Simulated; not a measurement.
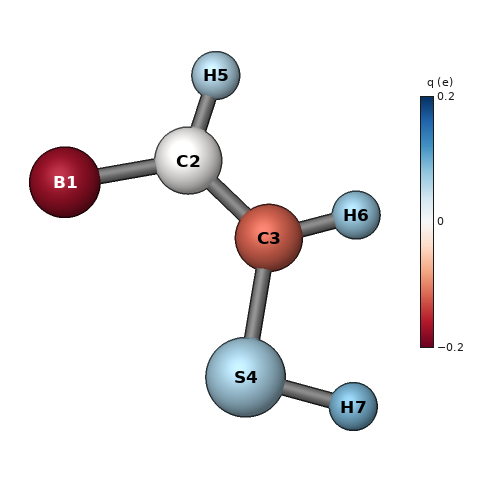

Atoms are coloured by their Mulliken charges. Computed geometry: PBE-D4/def2-SVP optimisation. No frequency run is at hand to confirm it as a minimum. Level of theory: RKS PBE-D4/def2-SVP.

Give the Mulliken charges atom by atom.

| atom | value (e) |
| --- | --- |
| B1 | −0.17 |
| C2 | 0.00 |
| C3 | −0.12 |
| S4 | 0.07 |
| H5 | 0.06 |
| H6 | 0.08 |
| H7 | 0.09 |

Mulliken values depend strongly on the basis set and can even reverse the polarity of a bond.

Cost: the run behind this (7 atoms in its input) took 13 s (wall time) on 2 threads of Arm Neoverse V2. The host was shared with other jobs. The program was a development build.
